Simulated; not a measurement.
# H2SSi (SMILES [SiH2]=S): what the fields show

Input file:

```
crystal:
  periodic: [false, false, false]
  atoms:
    - {symbol: S, position_ang: [-1.348579, 0.911911, 4.148139]}
    - {symbol: Si, position_ang: [-2.035044, -0.904286, 3.929819]}
    - {symbol: H, position_ang: [-1.965046, -1.977563, 4.965381]}
    - {symbol: H, position_ang: [-2.707539, -1.424930, 2.702672]}
basis:
  gaussian:
    orbitals: def2-TZVPD
hamiltonian:
  xc: {name: PBE0}
output: {forces: true, orbitals: {seedname: orbitals}}
```

Command:

```sh
dft run input.yaml --threads 1 --pin off --max-ram 2610MiB --events-out events.jsonl --progress --plain --runs-dir runs
```

Geometry: r2SCAN-D4/def2-SVP.

All numbers below come from an electronic-structure code, isolated molecule in a Gaussian basis; Kohn-Sham density functional theory, functional PBE0.

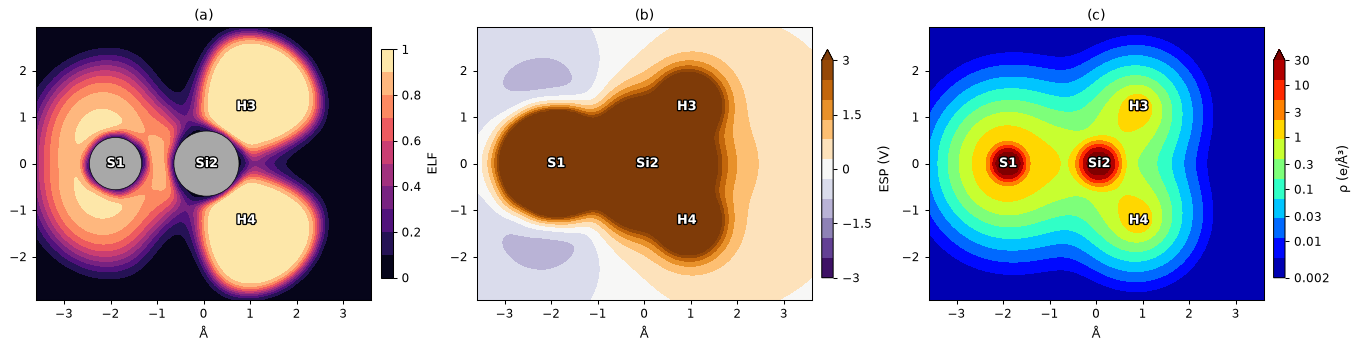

Figure 1. (a) ELF; (b) electrostatic potential; (c) total electron density on the molecular plane. Grey discs cover the atomic cores in the ELF map.

> What do the fields say about this system?

- Atoms in the plane: S, Si and H.
- Si–S (1.95 Å): the density is about 1 e/Å³ at the midpoint; the ELF peaks at about 0.85 between the atoms; localised, covalent bonding.
- Si–H (1.49 Å): ρ is about 0.82 e/Å³ halfway; the ELF climbs to about 1 towards the hydrogen, as it does in any bond to H.
- The ELF also peaks beside S1, away from the bonds: lone-pair regions.
- In this plane, outside the dense part of the molecule, the potential is most negative (−1.0 V) near S1.

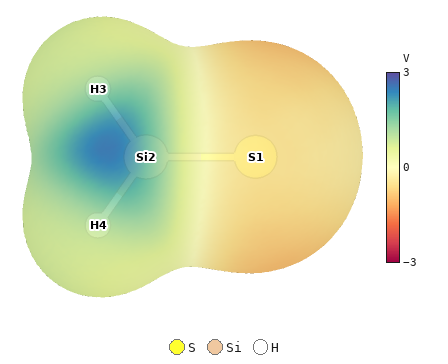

Figure 2. The molecular electrostatic potential painted on the density surface at 0.002 e/bohr³, seen across its widest extent; red is negative and blue positive.

> Describe the electrostatic potential map.

The most negative region (about −1.0 V) lies over S1, the most positive (about +2.5 V) over Si2.

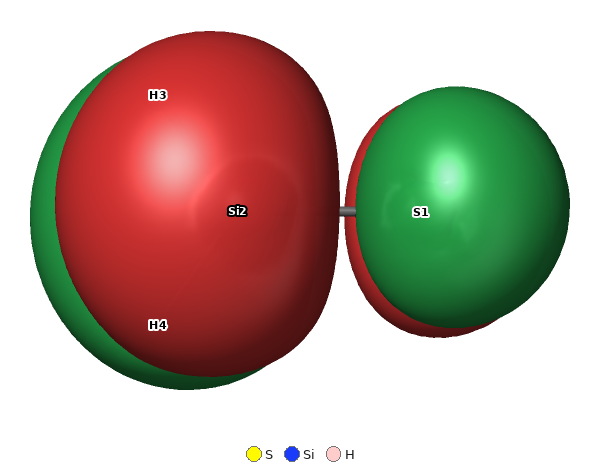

Figure 3. One frontier orbital at ±0.06 Å⁻³ᐟ² (green and red are the two phases), seen across its widest extent.

> Which orbital is it: HOMO or LUMO?

The LUMO, at −2.68 eV. It lies mainly on Si2 (about 60 %) and S1 (about 30 %); it changes sign across the molecular plane (π type); π-antibonding (a node) across S1–Si2.

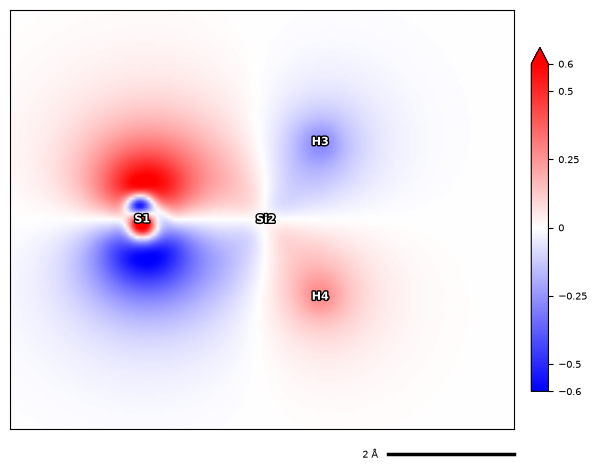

Figure 4. The HOMO on the molecular plane (values in Å⁻³ᐟ²; the overall sign is arbitrary).

> Where does this orbital lie, and at what energy?

By Hirshfeld shares it lies mainly on S1 (about 80 %); it is symmetric in the molecular plane (an in-plane orbital: σ, lone-pair or in-plane π type); largely a lone pair of S1. Its energy is −7.24 eV.

Time and hardware: the run behind this (4 atoms in its input) took 4.5 s on one thread of Intel Xeon at 2.5 GHz (Skylake/Cascade Lake). The host was shared, and the program was a development build.
